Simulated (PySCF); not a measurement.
C4H6BF

Input

```
{"job": {"kind": "nmr", "xc": "PBE0", "basis": "pcSseg-1"}, "charge": 0, "multiplicity": 1}
B     -1.591697    -1.015772    -0.068925
C     -0.617466     0.045762    -0.615762
C     -0.222597     1.250840     0.260514
C      0.723496     0.184419     0.006538
C      1.899613    -0.360160     0.156501
F      2.873598     0.235235     0.884914
H     -2.295255    -1.598949    -0.796830
H     -1.627272    -1.229963     1.079496
H     -0.623136     0.257776    -1.681243
H     -0.081321     2.203496    -0.229901
H     -0.665396     1.325012     1.243081
H      2.228631    -1.298383    -0.264410
```

Run with:

```sh
OMP_NUM_THREADS=1 python probes_run.py task.json out
```

Geometry: GFN2-xTB.

These are results of PBE0/pcSseg-1, SCF density, gas phase, non-relativistic in PySCF, not measurements.

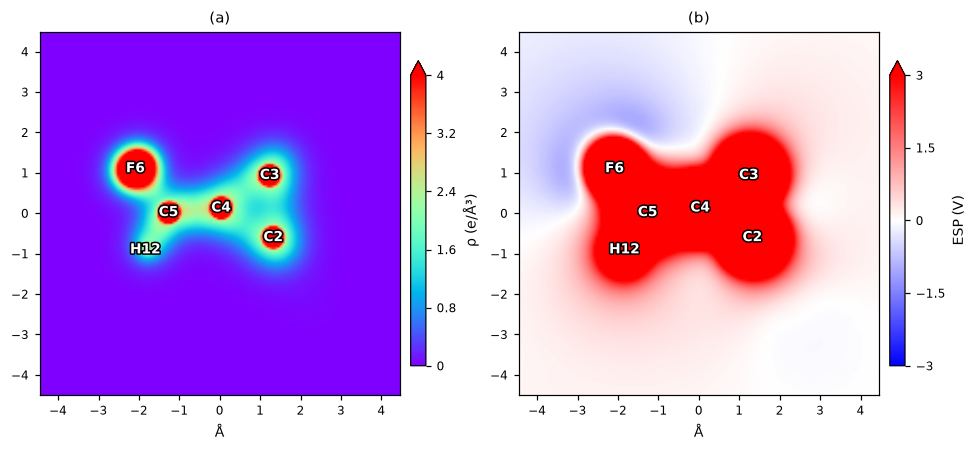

Figure 1. (a) electron density; (b) electrostatic potential on the plane of atoms C3, C2 and C4.

Interpret the plot.

Answer. Atoms in the plane: C, F and H.
C–C (1.30 Å): ρ is about 2.4 e/Å³ halfway.
C–F (1.35 Å): the density is about 2.2 e/Å³ at the midpoint, with its minimum of 1.7 e/Å³ about 0.5 Å from C.
C–H (1.08 Å): ρ at the midpoint is about 2.1 e/Å³.
C–C (1.45 Å): ρ at the midpoint is about 1.7 e/Å³.
In this plane, outside the dense part of the molecule, the potential is most negative (−1.0 V) near F6.

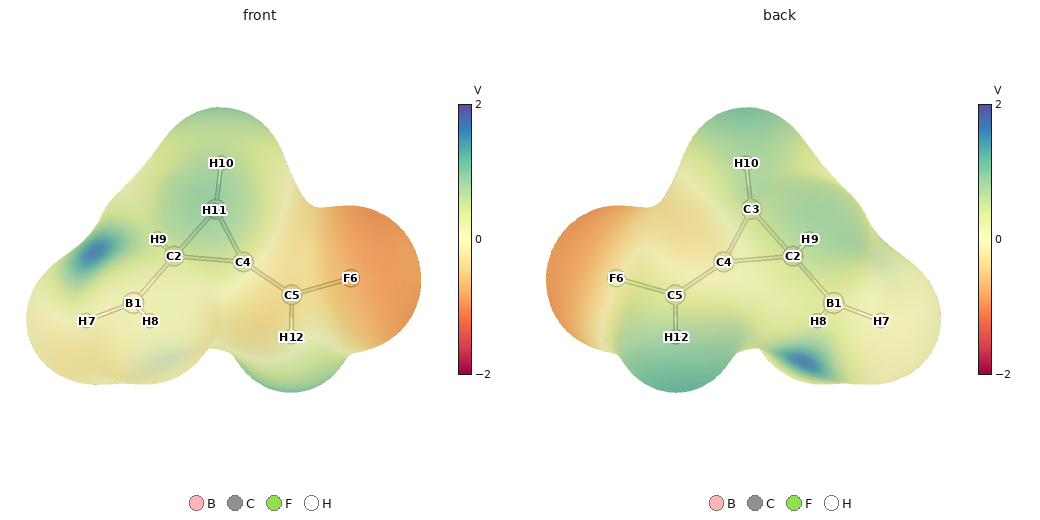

Figure 2. The electrostatic potential painted on the density surface at 0.002 e/bohr³, seen from the front and from behind; the colour scale runs from red (negative) to blue (positive).

Which sites attract a positive test charge, and which a negative one?

Answer. A positive charge is drawn to the negative regions and a negative charge to the positive ones. The most negative region (about −0.9 V) lies over F6, the most positive (about +1.6 V) over B1.

What dipole moment does the calculation give?

Answer. Its dipole moment is 1.29 D.

Timing: the PBE0/pcSseg-1 NMR shielding run behind this (12 atoms in its input) took 13 s of wall time on one thread of Arm Neoverse V2, with a peak memory of 0.61 GiB. The host was shared with other jobs, which can slow a run.
